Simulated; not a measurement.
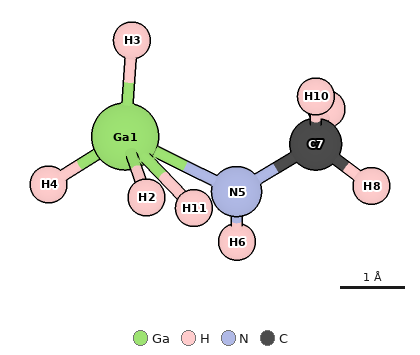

Figure 1. The input geometry (ball-and-stick view, seen at a tilt; atoms are numbered from 1 in the order of the input). Sticks mark near contacts. Bond lengths as drawn: C–H 1.10 to 1.11 Å, C–N 1.45 Å, Ga–H 1.56 to 1.89 Å, Ga–N 1.97 Å and H–N 1.02 Å.

**Molecular dynamics, with input and output: CH$_{8}$GaN (part 1 of 3)**

- system: CH$_{8}$GaN
- method: RKS PBE0/def2-SVP

It belongs to a series of runs on one base structure; here: dynamics from the highest image of the converged band. Figures and captions count atoms from 1; the log counts them from 0 in places.

## Input file
```yaml
crystal:
  periodic: [false, false, false]
  atoms:
    - { symbol: Ga, position_ang: [0.150707, -0.259243, 0.074599] }
    - { symbol: H, position_ang: [-0.941081, 0.104616, 1.574227] }
    - { symbol: H, position_ang: [1.49491, 0.482536, 0.367169] }
    - { symbol: H, position_ang: [-0.805701, -0.098195, -1.151313] }
    - { symbol: "N", position_ang: [-0.016531, -1.985427, 1.005883] }
    - { symbol: H, position_ang: [-0.612227, -2.677736, 0.55649] }
    - { symbol: C, position_ang: [1.081703, -2.590417, 1.727446] }
    - { symbol: H, position_ang: [0.731558, -3.353956, 2.443681] }
    - { symbol: H, position_ang: [1.835406, -3.069332, 1.072922] }
    - { symbol: H, position_ang: [1.612096, -1.82114, 2.312214] }
    - { symbol: H, position_ang: [-0.733239, -0.834306, 1.599183] }
basis:
  gaussian: { orbitals: def2-SVP }
hamiltonian:
  xc: pbe0
md:
  timestep: 0.5
  n_steps: 200
  ensemble: nve
  temperature: 300.0
  initial_velocities: maxwell_boltzmann
  seed: 2308
```

Run as:
```bash
dft run input.yaml --threads 2 --pin off --max-ram 3072MiB --backend cpu --events-out ev --progress --plain --runs-dir out
```

## The program's output
```
Engine: dft, aarch64-unknown-linux-gnu
Functional definition: PBE0
  parameter a = 0.25
  parameter kappa = 0.804
  parameter beta = 0.06672455060314922
  exchange = (1 - a)*pbe_x(kappa = kappa, mu = beta*pi^2/3) + a*exact_x
  correlation = pbe_c(beta = beta)
1107 factors; integrals over basis functions are off by at most 2.8e-4 eV
mean field evaluation 1: about -55009.2684 eV, gradient 5.2e1 eV
mean field evaluation 2: about -54998.7911 eV, gradient 8.4e1 eV
mean field evaluation 4: about -55014.9491 eV, gradient 4.0e0 eV
mean field evaluation 8: about -55014.9940 eV, gradient 1.8e-1 eV
mean field evaluation 16: about -55014.9941 eV, gradient 2.6e-5 eV
mean field -55014.99406219 eV, -2021.7637412831 hartree, gradient 2.6e-5 eV, S^2 0.000000; 0 other end points of the search recorded, 0 dependent functions left out
the calculation of the forces begins
reference -55014.99409285 eV, -2021.7637424101 hartree; 26, 26 occupied and 74, 74 virtual orbitals, 1107 factors
md step     0: t =     0.00 fs  T =   300.0 K  F+E_penalty+E_count = -55014.99406219 eV  E_kin = 0.349002 eV  conserved = -55014.64506019 eV  (25 SCF iters)
these checks for a lower state are left out or cut short: starts, cluster_reference, orbital_swaps, neighbouring_geometries, increment
1107 factors; integrals over basis functions are off by at most 2.7e-4 eV
mean field -55014.98130923 eV, -2021.7632726205 hartree, gradient 5.6e-5 eV, S^2 0.000000; 0 other end points of the search recorded, 0 dependent functions left out
the calculation of the forces begins
reference -55014.98133982 eV, -2021.7632737448 hartree; 26, 26 occupied and 74, 74 virtual orbitals, 1107 factors
md step     1: t =     0.50 fs  T =   289.4 K  F+E_penalty+E_count = -55014.98130923 eV  E_kin = 0.336625 eV  conserved = -55014.64468381 eV  (25 SCF iters)
[... from here on the SCF iterations and repeated set-up lines of each step are left out, up to the last step ...]
md step     2: t =     1.00 fs  T =   260.9 K  F+E_penalty+E_count = -55014.94752843 eV  E_kin = 0.303465 eV  conserved = -55014.64406377 eV  (25 SCF iters)
md step     3: t =     1.50 fs  T =   222.3 K  F+E_penalty+E_count = -55014.90197047 eV  E_kin = 0.258578 eV  conserved = -55014.64339268 eV  (26 SCF iters)
md step     4: t =     2.00 fs  T =   182.4 K  F+E_penalty+E_count = -55014.85497070 eV  E_kin = 0.212160 eV  conserved = -55014.64281104 eV  (26 SCF iters)
md step     5: t =     2.50 fs  T =   148.9 K  F+E_penalty+E_count = -55014.81564472 eV  E_kin = 0.173239 eV  conserved = -55014.64240579 eV  (25 SCF iters)
md step     6: t =     3.00 fs  T =   127.4 K  F+E_penalty+E_count = -55014.79041130 eV  E_kin = 0.148190 eV  conserved = -55014.64222154 eV  (25 SCF iters)
md step     7: t =     3.50 fs  T =   120.3 K  F+E_penalty+E_count = -55014.78220561 eV  E_kin = 0.139933 eV  conserved = -55014.64227228 eV  (24 SCF iters)
md step     8: t =     4.00 fs  T =   126.9 K  F+E_penalty+E_count = -55014.79022841 eV  E_kin = 0.147682 eV  conserved = -55014.64254659 eV  (24 SCF iters)
md step     9: t =     4.50 fs  T =   143.7 K  F+E_penalty+E_count = -55014.81015729 eV  E_kin = 0.167153 eV  conserved = -55014.64300446 eV  (27 SCF iters)
md step    10: t =     5.00 fs  T =   164.4 K  F+E_penalty+E_count = -55014.83485525 eV  E_kin = 0.191288 eV  conserved = -55014.64356770 eV  (27 SCF iters)
md step    11: t =     5.50 fs  T =   181.9 K  F+E_penalty+E_count = -55014.85570526 eV  E_kin = 0.211598 eV  conserved = -55014.64410761 eV  (27 SCF iters)
md step    12: t =     6.00 fs  T =   189.3 K  F+E_penalty+E_count = -55014.86471324 eV  E_kin = 0.220267 eV  conserved = -55014.64444652 eV  (26 SCF iters)
md step    13: t =     6.50 fs  T =   183.0 K  F+E_penalty+E_count = -55014.85728942 eV  E_kin = 0.212892 eV  conserved = -55014.64439764 eV  (27 SCF iters)
md step    14: t =     7.00 fs  T =   164.3 K  F+E_penalty+E_count = -55014.83499453 eV  E_kin = 0.191124 eV  conserved = -55014.64387030 eV  (27 SCF iters)
md step    15: t =     7.50 fs  T =   140.7 K  F+E_penalty+E_count = -55014.80664192 eV  E_kin = 0.163638 eV  conserved = -55014.64300429 eV  (27 SCF iters)
md step    16: t =     8.00 fs  T =   123.5 K  F+E_penalty+E_count = -55014.78588262 eV  E_kin = 0.143683 eV  conserved = -55014.64219933 eV  (27 SCF iters)
md step    17: t =     8.50 fs  T =   123.1 K  F+E_penalty+E_count = -55014.78506377 eV  E_kin = 0.143150 eV  conserved = -55014.64191356 eV  (27 SCF iters)
md step    18: t =     9.00 fs  T =   142.8 K  F+E_penalty+E_count = -55014.80847074 eV  E_kin = 0.166154 eV  conserved = -55014.64231717 eV  (27 SCF iters)
md step    19: t =     9.50 fs  T =   177.7 K  F+E_penalty+E_count = -55014.84985173 eV  E_kin = 0.206703 eV  conserved = -55014.64314839 eV  (26 SCF iters)
md step    20: t =    10.00 fs  T =   216.9 K  F+E_penalty+E_count = -55014.89626719 eV  E_kin = 0.252340 eV  conserved = -55014.64392679 eV  (26 SCF iters)
md step    21: t =    10.50 fs  T =   250.1 K  F+E_penalty+E_count = -55014.93526176 eV  E_kin = 0.290971 eV  conserved = -55014.64429069 eV  (27 SCF iters)
md step    22: t =    11.00 fs  T =   271.9 K  F+E_penalty+E_count = -55014.96048522 eV  E_kin = 0.316332 eV  conserved = -55014.64415322 eV  (27 SCF iters)
md step    23: t =    11.50 fs  T =   283.4 K  F+E_penalty+E_count = -55014.97331863 eV  E_kin = 0.329681 eV  conserved = -55014.64363794 eV  (27 SCF iters)
md step    24: t =    12.00 fs  T =   290.8 K  F+E_penalty+E_count = -55014.98123999 eV  E_kin = 0.338296 eV  conserved = -55014.64294418 eV  (26 SCF iters)
md step    25: t =    12.50 fs  T =   303.1 K  F+E_penalty+E_count = -55014.99485783 eV  E_kin = 0.352598 eV  conserved = -55014.64225990 eV  (26 SCF iters)
md step    26: t =    13.00 fs  T =   329.4 K  F+E_penalty+E_count = -55015.02498817 eV  E_kin = 0.383245 eV  conserved = -55014.64174364 eV  (27 SCF iters)
md step    27: t =    13.50 fs  T =   377.0 K  F+E_penalty+E_count = -55015.08015047 eV  E_kin = 0.438598 eV  conserved = -55014.64155270 eV  (27 SCF iters)
md step    28: t =    14.00 fs  T =   448.9 K  F+E_penalty+E_count = -55015.16415741 eV  E_kin = 0.522271 eV  conserved = -55014.64188679 eV  (26 SCF iters)
md step    29: t =    14.50 fs  T =   541.8 K  F+E_penalty+E_count = -55015.27326109 eV  E_kin = 0.630261 eV  conserved = -55014.64300003 eV  (26 SCF iters)
md step    30: t =    15.00 fs  T =   642.7 K  F+E_penalty+E_count = -55015.39281843 eV  E_kin = 0.747725 eV  conserved = -55014.64509323 eV  (25 SCF iters)
md step    31: t =    15.50 fs  T =   728.4 K  F+E_penalty+E_count = -55015.49529417 eV  E_kin = 0.847354 eV  conserved = -55014.64793968 eV  (25 SCF iters)
md step    32: t =    16.00 fs  T =   769.3 K  F+E_penalty+E_count = -55015.54518241 eV  E_kin = 0.894941 eV  conserved = -55014.65024175 eV  (25 SCF iters)
md step    33: t =    16.50 fs  T =   747.5 K  F+E_penalty+E_count = -55015.51918199 eV  E_kin = 0.869619 eV  conserved = -55014.64956254 eV  (24 SCF iters)
md step    34: t =    17.00 fs  T =   683.2 K  F+E_penalty+E_count = -55015.43952076 eV  E_kin = 0.794824 eV  conserved = -55014.64469703 eV  (25 SCF iters)
md step    35: t =    17.50 fs  T =   640.5 K  F+E_penalty+E_count = -55015.38461143 eV  E_kin = 0.745087 eV  conserved = -55014.63952430 eV  (25 SCF iters)
md step    36: t =    18.00 fs  T =   679.5 K  F+E_penalty+E_count = -55015.43055389 eV  E_kin = 0.790449 eV  conserved = -55014.64010511 eV  (25 SCF iters)
md step    37: t =    18.50 fs  T =   794.7 K  F+E_penalty+E_count = -55015.57004071 eV  E_kin = 0.924489 eV  conserved = -55014.64555144 eV  (25 SCF iters)
md step    38: t =    19.00 fs  T =   923.3 K  F+E_penalty+E_count = -55015.72388899 eV  E_kin = 1.074119 eV  conserved = -55014.64977021 eV  (25 SCF iters)
md step    39: t =    19.50 fs  T =  1008.8 K  F+E_penalty+E_count = -55015.82389286 eV  E_kin = 1.173571 eV  conserved = -55014.65032218 eV  (26 SCF iters)
md step    40: t =    20.00 fs  T =  1034.9 K  F+E_penalty+E_count = -55015.85273336 eV  E_kin = 1.203922 eV  conserved = -55014.64881184 eV  (26 SCF iters)
md step    41: t =    20.50 fs  T =  1013.8 K  F+E_penalty+E_count = -55015.82638163 eV  E_kin = 1.179399 eV  conserved = -55014.64698256 eV  (26 SCF iters)
md step    42: t =    21.00 fs  T =   966.0 K  F+E_penalty+E_count = -55015.76921648 eV  E_kin = 1.123819 eV  conserved = -55014.64539789 eV  (26 SCF iters)
md step    43: t =    21.50 fs  T =   911.2 K  F+E_penalty+E_count = -55015.70408418 eV  E_kin = 1.060055 eV  conserved = -55014.64402957 eV  (26 SCF iters)
md step    44: t =    22.00 fs  T =   867.0 K  F+E_penalty+E_count = -55015.65143777 eV  E_kin = 1.008596 eV  conserved = -55014.64284179 eV  (26 SCF iters)
md step    45: t =    22.50 fs  T =   848.7 K  F+E_penalty+E_count = -55015.62929603 eV  E_kin = 0.987361 eV  conserved = -55014.64193540 eV  (26 SCF iters)
md step    46: t =    23.00 fs  T =   868.2 K  F+E_penalty+E_count = -55015.65147856 eV  E_kin = 1.009993 eV  conserved = -55014.64148517 eV  (25 SCF iters)
md step    47: t =    23.50 fs  T =   931.1 K  F+E_penalty+E_count = -55015.72480259 eV  E_kin = 1.083135 eV  conserved = -55014.64166729 eV  (25 SCF iters)
md step    48: t =    24.00 fs  T =  1034.6 K  F+E_penalty+E_count = -55015.84624533 eV  E_kin = 1.203592 eV  conserved = -55014.64265304 eV  (25 SCF iters)
md step    49: t =    24.50 fs  T =  1165.4 K  F+E_penalty+E_count = -55016.00040118 eV  E_kin = 1.355801 eV  conserved = -55014.64460058 eV  (25 SCF iters)
md step    50: t =    25.00 fs  T =  1298.1 K  F+E_penalty+E_count = -55016.15762514 eV  E_kin = 1.510103 eV  conserved = -55014.64752190 eV  (25 SCF iters)
md step    51: t =    25.50 fs  T =  1396.3 K  F+E_penalty+E_count = -55016.27518982 eV  E_kin = 1.624338 eV  conserved = -55014.65085175 eV  (24 SCF iters)
md step    52: t =    26.00 fs  T =  1422.8 K  F+E_penalty+E_count = -55016.30799189 eV  E_kin = 1.655235 eV  conserved = -55014.65275736 eV  (25 SCF iters)
md step    53: t =    26.50 fs  T =  1364.0 K  F+E_penalty+E_count = -55016.23725165 eV  E_kin = 1.586840 eV  conserved = -55014.65041124 eV  (25 SCF iters)
md step    54: t =    27.00 fs  T =  1259.3 K  F+E_penalty+E_count = -55016.10858786 eV  E_kin = 1.465029 eV  conserved = -55014.64355927 eV  (25 SCF iters)
md step    55: t =    27.50 fs  T =  1193.5 K  F+E_penalty+E_count = -55016.02701566 eV  E_kin = 1.388453 eV  conserved = -55014.63856285 eV  (25 SCF iters)
md step    56: t =    28.00 fs  T =  1223.0 K  F+E_penalty+E_count = -55016.06445870 eV  E_kin = 1.422741 eV  conserved = -55014.64171809 eV  (25 SCF iters)
md step    57: t =    28.50 fs  T =  1313.2 K  F+E_penalty+E_count = -55016.17652122 eV  E_kin = 1.527694 eV  conserved = -55014.64882711 eV  (25 SCF iters)
md step    58: t =    29.00 fs  T =  1380.3 K  F+E_penalty+E_count = -55016.25789062 eV  E_kin = 1.605712 eV  conserved = -55014.65217842 eV  (25 SCF iters)
md step    59: t =    29.50 fs  T =  1374.9 K  F+E_penalty+E_count = -55016.25007448 eV  E_kin = 1.599444 eV  conserved = -55014.65063091 eV  (26 SCF iters)
md step    60: t =    30.00 fs  T =  1305.3 K  F+E_penalty+E_count = -55016.16583353 eV  E_kin = 1.518522 eV  conserved = -55014.64731144 eV  (26 SCF iters)
md step    61: t =    30.50 fs  T =  1207.0 K  F+E_penalty+E_count = -55016.04883106 eV  E_kin = 1.404125 eV  conserved = -55014.64470583 eV  (25 SCF iters)
md step    62: t =    31.00 fs  T =  1111.4 K  F+E_penalty+E_count = -55015.93636475 eV  E_kin = 1.292941 eV  conserved = -55014.64342420 eV  (24 SCF iters)
md step    63: t =    31.50 fs  T =  1035.7 K  F+E_penalty+E_count = -55015.84789957 eV  E_kin = 1.204893 eV  conserved = -55014.64300614 eV  (25 SCF iters)
md step    64: t =    32.00 fs  T =   986.3 K  F+E_penalty+E_count = -55015.79021540 eV  E_kin = 1.147359 eV  conserved = -55014.64285667 eV  (24 SCF iters)
md step    65: t =    32.50 fs  T =   965.3 K  F+E_penalty+E_count = -55015.76564566 eV  E_kin = 1.122948 eV  conserved = -55014.64269805 eV  (24 SCF iters)
md step    66: t =    33.00 fs  T =   974.5 K  F+E_penalty+E_count = -55015.77622367 eV  E_kin = 1.133627 eV  conserved = -55014.64259701 eV  (24 SCF iters)
md step    67: t =    33.50 fs  T =  1014.3 K  F+E_penalty+E_count = -55015.82282595 eV  E_kin = 1.179998 eV  conserved = -55014.64282818 eV  (24 SCF iters)
md step    68: t =    34.00 fs  T =  1080.9 K  F+E_penalty+E_count = -55015.90117099 eV  E_kin = 1.257431 eV  conserved = -55014.64373979 eV  (24 SCF iters)
md step    69: t =    34.50 fs  T =  1161.5 K  F+E_penalty+E_count = -55015.99682039 eV  E_kin = 1.351200 eV  conserved = -55014.64561990 eV  (24 SCF iters)
md step    70: t =    35.00 fs  T =  1231.9 K  F+E_penalty+E_count = -55016.08153656 eV  E_kin = 1.433114 eV  conserved = -55014.64842226 eV  (24 SCF iters)
md step    71: t =    35.50 fs  T =  1258.6 K  F+E_penalty+E_count = -55016.11544706 eV  E_kin = 1.464237 eV  conserved = -55014.65121011 eV  (24 SCF iters)
md step    72: t =    36.00 fs  T =  1213.1 K  F+E_penalty+E_count = -55016.06292925 eV  E_kin = 1.411248 eV  conserved = -55014.65168148 eV  (24 SCF iters)
md step    73: t =    36.50 fs  T =  1099.4 K  F+E_penalty+E_count = -55015.92647393 eV  E_kin = 1.278939 eV  conserved = -55014.64753493 eV  (24 SCF iters)
md step    74: t =    37.00 fs  T =   974.5 K  F+E_penalty+E_count = -55015.77461127 eV  E_kin = 1.133715 eV  conserved = -55014.64089629 eV  (24 SCF iters)
md step    75: t =    37.50 fs  T =   916.2 K  F+E_penalty+E_count = -55015.70490566 eV  E_kin = 1.065827 eV  conserved = -55014.63907840 eV  (24 SCF iters)
md step    76: t =    38.00 fs  T =   944.6 K  F+E_penalty+E_count = -55015.74340455 eV  E_kin = 1.098850 eV  conserved = -55014.64455470 eV  (24 SCF iters)
md step    77: t =    38.50 fs  T =   998.6 K  F+E_penalty+E_count = -55015.81235215 eV  E_kin = 1.161698 eV  conserved = -55014.65065369 eV  (24 SCF iters)
md step    78: t =    39.00 fs  T =  1003.3 K  F+E_penalty+E_count = -55015.81912368 eV  E_kin = 1.167180 eV  conserved = -55014.65194337 eV  (24 SCF iters)
md step    79: t =    39.50 fs  T =   934.4 K  F+E_penalty+E_count = -55015.73618399 eV  E_kin = 1.086977 eV  conserved = -55014.64920744 eV  (24 SCF iters)
md step    80: t =    40.00 fs  T =   818.1 K  F+E_penalty+E_count = -55015.59713413 eV  E_kin = 0.951707 eV  conserved = -55014.64542760 eV  (24 SCF iters)
md step    81: t =    40.50 fs  T =   698.6 K  F+E_penalty+E_count = -55015.45530605 eV  E_kin = 0.812677 eV  conserved = -55014.64262917 eV  (24 SCF iters)
md step    82: t =    41.00 fs  T =   611.0 K  F+E_penalty+E_count = -55015.35221338 eV  E_kin = 0.710758 eV  conserved = -55014.64145575 eV  (25 SCF iters)
md step    83: t =    41.50 fs  T =   571.1 K  F+E_penalty+E_count = -55015.30605274 eV  E_kin = 0.664441 eV  conserved = -55014.64161185 eV  (24 SCF iters)
md step    84: t =    42.00 fs  T =   578.1 K  F+E_penalty+E_count = -55015.31489561 eV  E_kin = 0.672489 eV  conserved = -55014.64240664 eV  (24 SCF iters)
md step    85: t =    42.50 fs  T =   621.6 K  F+E_penalty+E_count = -55015.36641453 eV  E_kin = 0.723155 eV  conserved = -55014.64325997 eV  (25 SCF iters)
md step    86: t =    43.00 fs  T =   689.8 K  F+E_penalty+E_count = -55015.44650167 eV  E_kin = 0.802516 eV  conserved = -55014.64398599 eV  (24 SCF iters)
md step    87: t =    43.50 fs  T =   771.6 K  F+E_penalty+E_count = -55015.54236272 eV  E_kin = 0.897577 eV  conserved = -55014.64478536 eV  (24 SCF iters)
md step    88: t =    44.00 fs  T =   854.4 K  F+E_penalty+E_count = -55015.63999915 eV  E_kin = 0.993943 eV  conserved = -55014.64605565 eV  (26 SCF iters)
md step    89: t =    44.50 fs  T =   920.6 K  F+E_penalty+E_count = -55015.71903114 eV  E_kin = 1.070961 eV  conserved = -55014.64807006 eV  (26 SCF iters)
```

Timing: the PBE0/def2-SVP dynamics run behind this (11 atoms in its input) took 7.1 min of wall time on 2 threads of Arm Neoverse V2, with a peak memory of 0.21 GiB. The host was shared, so the time is rough. The program was a development build.
